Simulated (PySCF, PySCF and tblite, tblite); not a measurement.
# ethyl formate (C₃H₆O₂): a path driven as rotation about a bond, and NMR exchange, part 2 of 2

PySCF and tblite. Atoms count from 0.

### Step 8. Shieldings, saddle of leg 1: revPBE/pcSseg-1

Job settings and geometry (Å):

```
{"job": {"kind": "nmr", "xc": "revPBE", "basis": "pcSseg-1", "pop": false}, "charge": 0, "multiplicity": 1}
C     -1.104684     0.716597    -0.173700
C     -0.425126    -0.615753    -0.411767
O      0.986643    -0.513264    -0.555549
C      1.730687    -0.215819     0.529456
O      2.279401    -1.031333     1.202395
H     -2.196975     0.582859    -0.164925
H     -0.818388     1.161170     0.791841
H     -0.851433     1.430710    -0.971302
H     -0.774343    -1.064639    -1.352018
H     -0.654730    -1.331471     0.397511
H      1.828948     0.880942     0.708058
```

The program printed:

```text
coarse grid: 9152 points
cycle   1  E = -268.0097856012  dE =  6.191e-01  |g| = 9.712e-01  |ddm| = 2.808e+00
cycle   2  E = -267.1343618400  dE =  8.754e-01  |g| = 2.264e+00  |ddm| = 2.503e+00
cycle   3  E = -268.1456345033  dE = -1.011e+00  |g| = 4.562e-01  |ddm| = 2.087e+00
cycle   4  E = -268.1845824668  dE = -3.895e-02  |g| = 1.644e-01  |ddm| = 4.179e-01
cycle   5  E = -268.1886702424  dE = -4.088e-03  |g| = 5.720e-02  |ddm| = 1.226e-01
cycle   6  E = -268.1893501858  dE = -6.799e-04  |g| = 1.329e-02  |ddm| = 4.334e-02
cycle   7  E = -268.1893891059  dE = -3.892e-05  |g| = 2.649e-03  |ddm| = 9.963e-03
cycle   8  E = -268.1893906347  dE = -1.529e-06  |g| = 8.133e-04  |ddm| = 2.891e-03
final grid: 88272 points
cycle   9  E = -268.2564021506  dE =  1.794e-05  |g| = 2.228e-02  |ddm| = 2.701e-02
cycle  10  E = -268.2560002765  dE =  4.019e-04  |g| = 5.118e-02  |ddm| = 3.959e-02
cycle  11  E = -268.2564782362  dE = -4.780e-04  |g| = 8.925e-03  |ddm| = 3.034e-02
cycle  12  E = -268.2564931394  dE = -1.490e-05  |g| = 9.642e-04  |ddm| = 5.498e-03
cycle  13  E = -268.2564933152  dE = -1.758e-07  |g| = 3.324e-04  |ddm| = 1.043e-03
cycle  14  E = -268.2564933421  dE = -2.688e-08  |g| = 5.079e-05  |ddm| = 2.887e-04
cycle  15  E = -268.2564933426  dE = -5.093e-10  |g| = 1.559e-05  |ddm| = 4.284e-05
converged SCF energy = -268.2564933426

GIAO shielding tensors (ppm)
atom      isotropic    diamagn.    paramagn.     s11        s22        s33       span
  0 C      162.523     248.985     -86.462    146.786    163.711    177.072     30.286
  1 C      109.192     244.544    -135.352     72.154     95.231    160.190     88.036
  2 O      136.294     400.313    -264.020     42.629    120.791    245.461    202.833
  3 C       13.673     249.868    -236.195    -87.698     59.248     69.470    157.167
  4 O     -218.909     397.505    -616.414   -576.243   -343.934    263.450    839.693
  5 H       30.343      29.091       1.252     27.034     27.673     36.321      9.287
  6 H       29.776      30.948      -1.172     26.158     28.843     34.327      8.169
  7 H       29.708      29.896      -0.189     26.906     27.842     34.375      7.470
  8 H       27.122      29.277      -2.155     22.635     27.785     30.945      8.310
  9 H       27.115      30.596      -3.482     22.531     27.823     30.991      8.460
 10 H       22.565      28.826      -6.262     18.483     23.145     26.066      7.582
```

Wall time 14 s (1 thread of Intel Xeon Platinum 8488C, shared host); peak memory 0.51 GiB.

In short: HOMO -6.46 eV, LUMO -1.66 eV; dipole 3.13 D.

The fields below are evaluated on a grid from the run's orbitals.

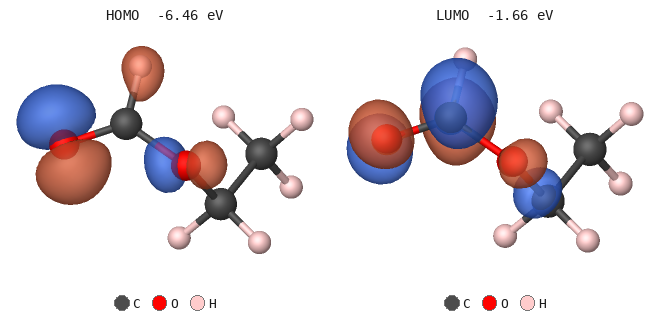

revPBE/pcSseg-1 orbitals near the gap, drawn at the value that encloses 70 % of each; the two colours are the two signs.

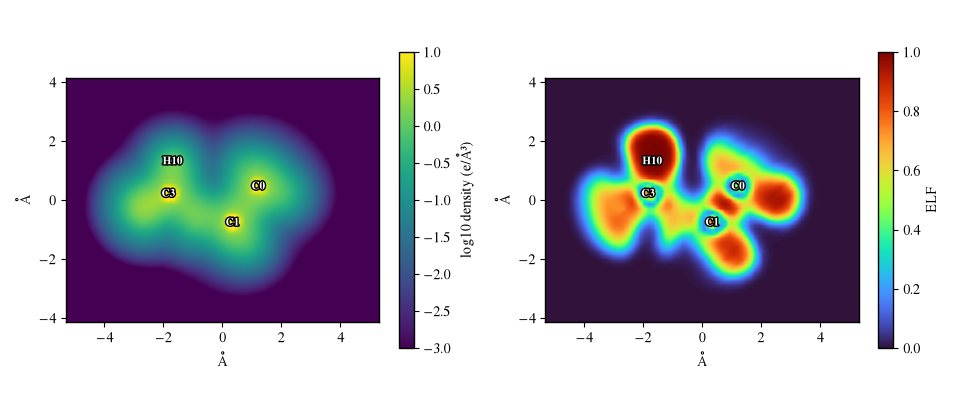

Density (left) and ELF (right) in a plane through or near 4 of the atoms.

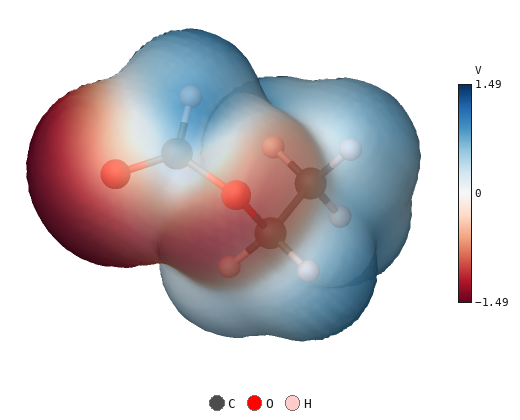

Electrostatic potential on the surface of density 0.002 e/bohr³; red is low, blue high. It runs from -1.49 V near O4 to 1.12 V near H6.

### Step 9. Shieldings, end: revPBE/pcSseg-1

Job settings and geometry (Å):

```
{"job": {"kind": "nmr", "xc": "revPBE", "basis": "pcSseg-1", "pop": false}, "charge": 0, "multiplicity": 1}
C     -1.102613     0.838943    -0.391566
C     -0.423403    -0.508125    -0.308533
O      0.982232    -0.382754    -0.462794
C      1.746395    -0.416570     0.631762
O      2.927476    -0.267618     0.610247
H     -2.195484     0.720539    -0.344332
H     -0.791364     1.491568     0.438292
H     -0.848322     1.341824    -1.335807
H     -0.763267    -1.175405    -1.114315
H     -0.649817    -1.008020     0.650935
H      1.155297    -0.610108     1.562805
```

The program printed:

```text
coarse grid: 9152 points
cycle   1  E = -268.0293429280  dE =  6.290e-01  |g| = 9.619e-01  |ddm| = 2.801e+00
cycle   2  E = -266.9828704557  dE =  1.046e+00  |g| = 2.406e+00  |ddm| = 2.870e+00
cycle   3  E = -268.1454968626  dE = -1.163e+00  |g| = 5.397e-01  |ddm| = 2.532e+00
cycle   4  E = -268.1997139867  dE = -5.422e-02  |g| = 2.022e-01  |ddm| = 4.730e-01
cycle   5  E = -268.2060236056  dE = -6.310e-03  |g| = 7.069e-02  |ddm| = 1.456e-01
cycle   6  E = -268.2071035774  dE = -1.080e-03  |g| = 1.528e-02  |ddm| = 5.278e-02
cycle   7  E = -268.2071534970  dE = -4.992e-05  |g| = 3.740e-03  |ddm| = 1.148e-02
cycle   8  E = -268.2071567047  dE = -3.208e-06  |g| = 9.712e-04  |ddm| = 4.087e-03
final grid: 88272 points
cycle   9  E = -268.2732909957  dE =  1.272e-05  |g| = 2.190e-02  |ddm| = 2.868e-02
cycle  10  E = -268.2729746819  dE =  3.163e-04  |g| = 4.680e-02  |ddm| = 3.718e-02
cycle  11  E = -268.2733675944  dE = -3.929e-04  |g| = 7.007e-03  |ddm| = 2.791e-02
cycle  12  E = -268.2733768573  dE = -9.263e-06  |g| = 1.208e-03  |ddm| = 4.397e-03
cycle  13  E = -268.2733771347  dE = -2.774e-07  |g| = 3.640e-04  |ddm| = 1.161e-03
cycle  14  E = -268.2733771672  dE = -3.249e-08  |g| = 5.826e-05  |ddm| = 3.295e-04
cycle  15  E = -268.2733771679  dE = -7.356e-10  |g| = 1.821e-05  |ddm| = 5.935e-05
converged SCF energy = -268.2733771679

GIAO shielding tensors (ppm)
atom      isotropic    diamagn.    paramagn.     s11        s22        s33       span
  0 C      161.249     247.734     -86.485    145.375    158.638    179.736     34.360
  1 C      115.909     245.948    -130.039     82.462    104.617    160.648     78.186
  2 O       91.275     399.180    -307.906   -128.261    180.808    221.276    349.537
  3 C       23.088     249.595    -226.506    -66.206     45.831     89.639    155.845
  4 O     -117.025     396.707    -513.733   -388.636   -210.670    248.230    636.866
  5 H       30.304      28.779       1.525     26.844     27.532     36.536      9.692
  6 H       30.287      30.359      -0.072     26.865     28.882     35.114      8.250
  7 H       29.789      29.347       0.442     26.492     27.988     34.888      8.396
  8 H       27.359      29.401      -2.041     22.846     27.414     31.818      8.972
  9 H       27.376      30.936      -3.559     24.026     27.412     30.690      6.664
 10 H       23.550      29.071      -5.520     20.780     24.292     25.579      4.799
```

It took 11 s on 1 thread of Intel Xeon Platinum 8488C, shared host; peak memory 0.51 GiB.

In short: HOMO -6.40 eV, LUMO -0.89 eV; dipole 4.11 D.

### Step 10. Kinetics and line shapes

Job settings and geometry (Å):

```
{"job": {"smiles": "CCOC=O", "charge": 0, "mult": 1, "motion": "rotation", "what": "ester", "atoms": [3, 2], "drives": [{"terms": [["t", [4, 3, 2, 1], 0.5], ["t", [10, 3, 2, 1], 0.5]], "by": 180, "n": 12}], "study": "path", "level": {"kind": "nmr", "xc": "revPBE", "basis": "pcSseg-1"}, "fields": [60, 270, 600], "first": 5, "seed": 553, "refine": {"xc": "PBE0", "basis": "def2-SVP"}, "kind": "path"}, "charge": 0, "multiplicity": 1}
C     -1.219300     0.643310    -0.083342
C     -0.356811    -0.546145    -0.478471
O      1.019866    -0.167579    -0.614124
C      1.752286    -0.158756     0.482869
O      1.401688    -0.450047     1.587844
H     -2.261597     0.340003    -0.045990
H     -0.924143     1.008340     0.897372
H     -1.108457     1.446262    -0.807979
H     -0.643254    -0.934074    -1.457781
H     -0.431182    -1.336710     0.275002
H      2.776328     0.158066     0.218636
```

The program printed:

```text
stationary points (kcal/mol above the start)
  n  kind          group   xTB      DFT    lowest mode
  0  minimum      C1       0.00     0.00      55.5
  1  saddle       C1      16.04    14.79    -265.1
  2  minimum      C1       4.83     4.39      71.6

GFN2-xTB energies: T/K, barrier G, reaction G (kcal/mol), k forward, k back (1/s)
 150.00    15.17     4.48   2.44e-10   0.000814
 200.00    15.20     4.45   0.000102       7.34
 250.00    15.24     4.41      0.247   1.77e+03
 298.15    15.29     4.37       38.7   6.18e+04
 350.00    15.35     4.33   1.91e+03   9.58e+05
 400.00    15.41     4.28   3.17e+04   6.91e+06
 500.00    15.57     4.19   1.64e+06   1.11e+08

PBE0-D3(BJ)/def2-SVP energies: T/K, barrier G, reaction G (kcal/mol), k forward, k back (1/s)
 150.00    13.58     4.21   5.16e-08     0.0711
 200.00    13.61     4.18    0.00564        210
 250.00    13.65     4.15       6.14   2.58e+04
 298.15    13.69     4.11        571   5.85e+05
 350.00    13.75     4.06   1.89e+04   6.51e+06
 400.00    13.82     4.02   2.36e+05   3.69e+07
 500.00    13.97     3.93   8.15e+06   4.25e+08

revPBE/pcSseg-1 + D3(BJ) energies: T/K, barrier G, reaction G (kcal/mol), k forward, k back (1/s)
 150.00    13.92     4.04   1.64e-08     0.0128
 200.00    13.95     4.01    0.00239         58
 250.00    13.99     3.98       3.09   9.24e+03
 298.15    14.03     3.94        321   2.47e+05
 350.00    14.09     3.89   1.16e+04   3.12e+06
 400.00    14.16     3.85   1.53e+05   1.94e+07
 500.00    14.31     3.76   5.79e+06   2.54e+08
```

Barriers by level (kcal/mol; entropies in cal/(mol K)). Zero-point and thermal terms come from xTB in every row. ΔG‡ leaves symmetry out; the rate counts one path; effective ΔG‡, where given, is the barrier that would give that rate by Eyring's equation alone:

```
                   level    ΔE‡  with zero-point    ΔH‡   ΔS‡  ΔG‡ (298 K)  ΔE of reaction  k at 298 K (1/s)  effective ΔG‡
                GFN2-xTB  16.04            15.14  14.91  -1.3        15.29            4.83                39          15.29
    PBE0-D3(BJ)/def2-SVP  14.45            13.55  13.32  -1.3        13.69            4.56           5.7e+02          13.69
revPBE/pcSseg-1 + D3(BJ)  14.79            13.89  13.66  -1.3        14.03            4.39           3.2e+02          14.03
```

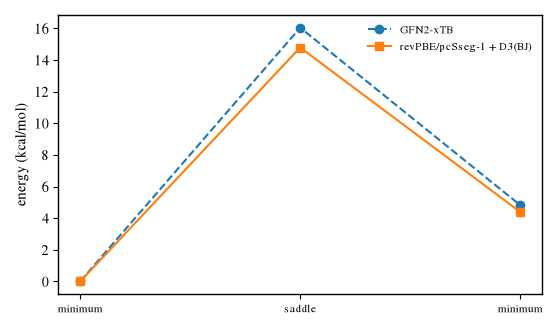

The xTB stationary points, at both levels.

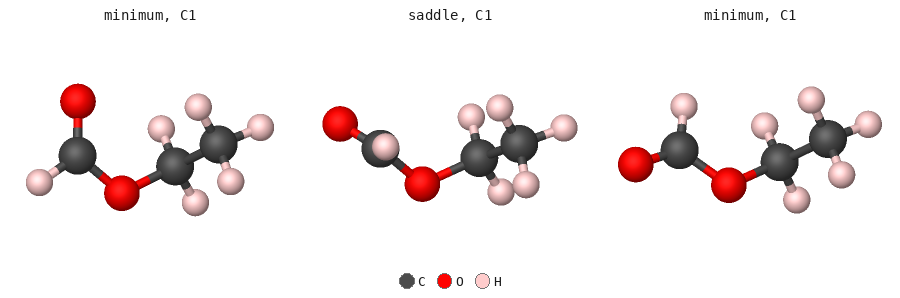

The stationary points in order.

Sites that the driver pairs across this motion, and where their lines would merge (no couplings; faster rotations or exchange between molecules can average them sooner):

```
nucleus        sites: shielding (ppm)  proton frequency (MHz)  spread (Hz)  coalescence (K)  lines at 298 K
    ¹⁷O  O4: -101.3; O4 (end): -117.0                     600         1278        not given               –
     ¹H    H9: 26.48; H9 (end): 27.38                     600          538        not given               –
    ¹³C    C1: 118.8; C1 (end): 115.9                     600          433        not given               –
    ¹³C    C0: 164.1; C0 (end): 161.2                     600          427        not given               –
    ¹⁷O      O2: 94.3; O2 (end): 91.3                     600          244        not given               –
     ¹H    H8: 27.74; H8 (end): 27.36                     600          231        not given               –
    ¹³C      C3: 22.1; C3 (end): 23.1                     600          142        not given               –
     ¹H  H10: 23.40; H10 (end): 23.55                     600           91        not given               –
```

A dash: the driver gave no coalescence for this row (it judged the minor form too scarce).

Rows that set an atom against itself at the end compare its shielding in the two forms.

Lines of quadrupolar nuclei are broad, so their coalescence could hardly be seen.

### Step 11. Results

This closing draws on all 2 parts.

| quantity | value |
| --- | --- |
| barrier (revPBE/pcSseg-1 + D3(BJ)) | ΔE‡ 14.8, ΔG‡(298 K) 14.0 kcal/mol |
| barrier (GFN2-xTB) | ΔE‡ 16.0 kcal/mol |
| rate at 298 K | 3.2e+02 s⁻¹ |
| end of the path | 4.4 kcal/mol from the start |

What this shows: The barrier is 14.8 kcal/mol at the DFT level (xTB: 16.0); with thermal terms and the count of paths the DFT value gives a rate of 3.2e+02 s⁻¹ at 298 K. An error of 1.4 kcal/mol changes that rate tenfold.
